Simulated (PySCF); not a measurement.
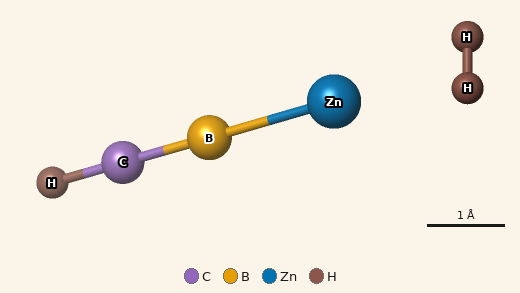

Figure 1. The structure (ball-and-stick view, seen at a tilt). Sticks mark near contacts. Bond lengths as drawn: B–C 1.32 Å, B–Zn 1.90 Å, C–H 1.07 Å and H–H 0.76 Å.

## Single-point calculation, with input and output: CH$_{3}$BZn

CH$_{3}$BZn, computed with RKS PBE-D4/def2-TZVPP, density fitting (PySCF 2.14.0).

The geometry comes from this level: PBE0-D4/def2-TZVP.

Input:
```python
import json, numpy as np
from pyscf import gto, scf, dft, mp, cc
EV, BOHR = 27.211386245988, 0.529177210903
mol = gto.M(atom="""
C 1.474123 -0.044609 1.580170
B 0.577653 -0.017432 0.614845
Zn -0.711282 0.028782 -0.774279
H -2.143013 -0.296308 -2.229361
H -2.041679 0.458141 -2.297264
H 2.202458 -0.066920 2.364453
""", basis="def2-tzvpp", charge=0, spin=0, max_memory=4335, verbose=0)
def mean_field(mol, dm=None):
    mf = dft.RKS(mol, xc="pbe").density_fit()
    mf.conv_tol = 1e-9; mf.grids.level = 4
    mf.kernel(dm0=dm)
    if not mf.converged: mf = mf.newton().run(mf.mo_coeff, mf.mo_occ)
    assert mf.converged
    return mf
def d4(mol):
    from pyscf.dispersion.dftd4 import DFTD4Dispersion
    real = gto.M(atom=[(mol.atom_pure_symbol(i), mol.atom_coord(i)) for i in range(6)], unit='B', charge=mol.charge, spin=None, basis='def2-svp', verbose=0)
    r = DFTD4Dispersion(real, xc="pbe", atm=True).get_dispersion(grad=True); return r["energy"], r["gradient"]
def energy_and_gradient(mol, dm=None):
    mf = mean_field(mol, dm); e, g = d4(mol)
    return mf, (mf.e_tot + e) * EV, (mf.nuc_grad_method().kernel()[:6] + g) * EV / BOHR
out = {}
mf = mean_field(mol); e = d4(mol)[0]
out.update(energy=(mf.e_tot + e) * EV, converged=True, dispersion=e * EV)
out['s2'] = mf.spin_square()[0]; out['nelec'] = mol.nelec
print(f"Total energy {out['energy']:.6f} eV, <S^2> {out['s2']:.4f}")
json.dump(out, open("out.json", "w"), default=float)
```

Machine: 2 threads of Intel Xeon @ 2.60GHz, 23 GiB of memory available, shared host.

Command:
```bash
OMP_NUM_THREADS=2 python run.py
```

Output:
```
Total energy -50167.620666 eV, <S^2> 0.0000
```

Results in brief:

| quantity | value |
| --- | --- |
| outcome | converged |
| total energy | −50167.6207 eV |
| dispersion energy | −0.0885 eV |
| wall time | 9.9 s (CPU time 18 s) |
| peak memory | 0.58 GiB |
